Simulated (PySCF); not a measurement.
```xyz
17

C     2.5910    0.3713   -0.3938
C     1.6482   -0.4400    0.0456
C     0.4530   -0.0040    0.8326
C    -0.8526   -0.4210    0.1439
C    -1.0640    0.3320   -1.1761
C    -2.0204   -0.1565    1.0401
O    -2.0873    0.4292    2.0610
F    -3.1620   -0.7060    0.5179
H     2.5567    1.4323   -0.2081
H     3.4406    0.0117   -0.9484
H     1.7068   -1.5029   -0.1527
H     0.4882   -0.4648    1.8240
H     0.4632    1.0784    0.9670
H    -0.8389   -1.4970   -0.0671
H    -0.2246    0.1401   -1.8393
H    -1.9803    0.0067   -1.6622
H    -1.1246    1.4027   -0.9944
```

Geometry: GFN2-xTB.

All numbers below come from PBE0/pcSseg-1, SCF density, gas phase, non-relativistic (PySCF 2.14.0).

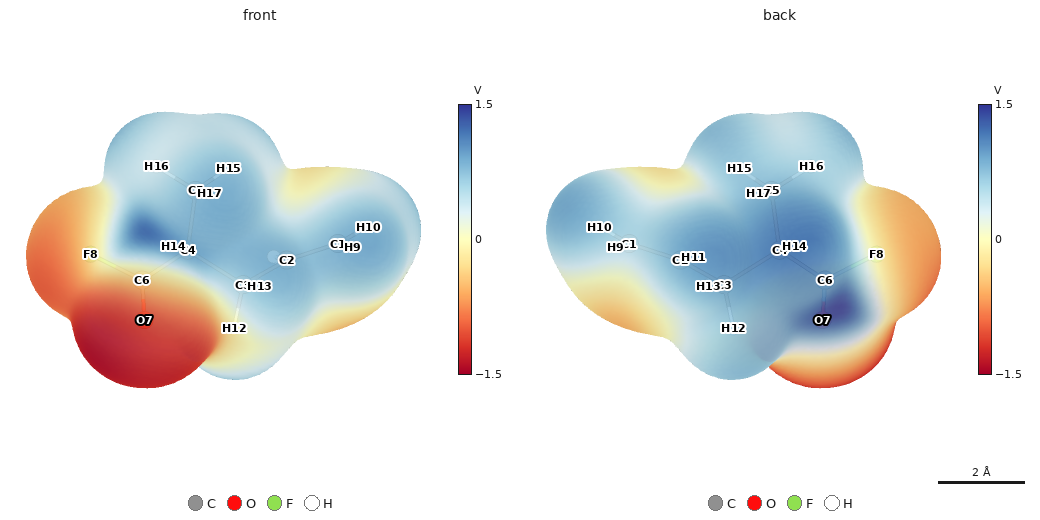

C₆H₉FO (SMILES C=CC[C@H](C)C(=O)F). The molecular electrostatic potential painted on the density surface at 0.002 e/bohr³, seen from the front and from behind; red is negative and blue positive.

Where is the surface potential most negative and most positive?

Answer. The most negative region (about −1.4 V, or −32 kcal/mol for a unit charge) lies over O7, the most positive (about +1.3 V, or +30 kcal/mol for a unit charge) over the π face of C6. O7 is a likely acceptor of a hydrogen bond.

The PBE0/pcSseg-1 NMR shielding run behind this (17 atoms in its input) took 1.7 min on one thread (processor not recorded).
